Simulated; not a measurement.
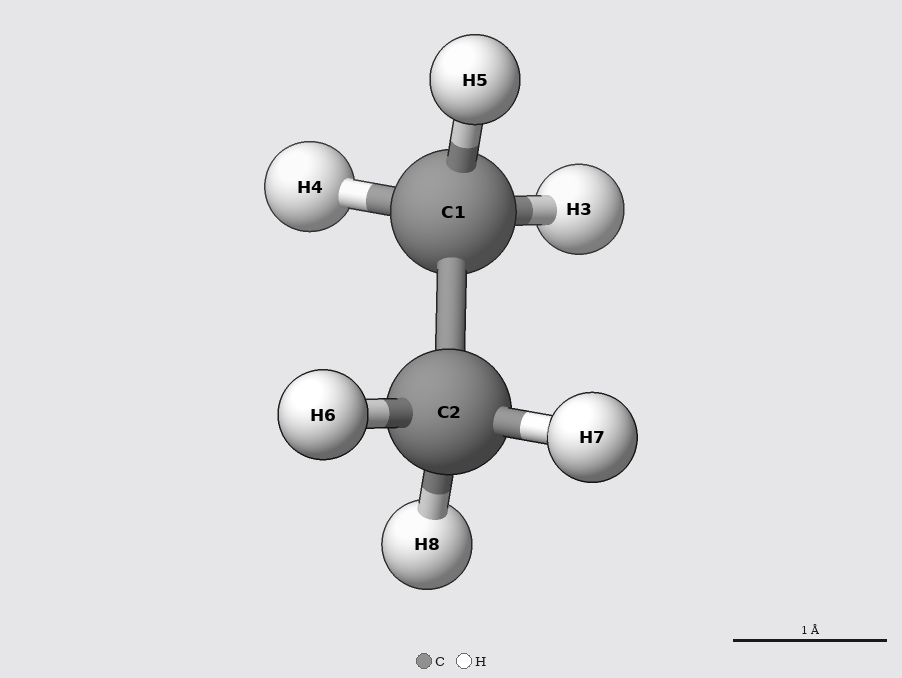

The view is orthographic, and the bar gives the scale. The computed structure is the end point of a PBE-D4/def2-SVP optimisation. No frequency run is at hand to confirm it as a minimum.

Reconstruct the coordinates (Å) as seen: x to the right, y up, z towards the viewer, origin at the mean of the atomic positions.

```xyz
8
C2H6
C    0.02   0.66  -0.39
C   -0.02  -0.66   0.39
H    0.84   0.68  -1.13
H   -0.93   0.82  -0.95
H    0.16   1.53   0.28
H   -0.84  -0.68   1.13
H    0.93  -0.82   0.95
H   -0.16  -1.53  -0.28
```

Run time: the calculation behind this (8 atoms in its input) took 7 s on 2 threads of Arm Neoverse V1. The host was shared, and the program was a development build.
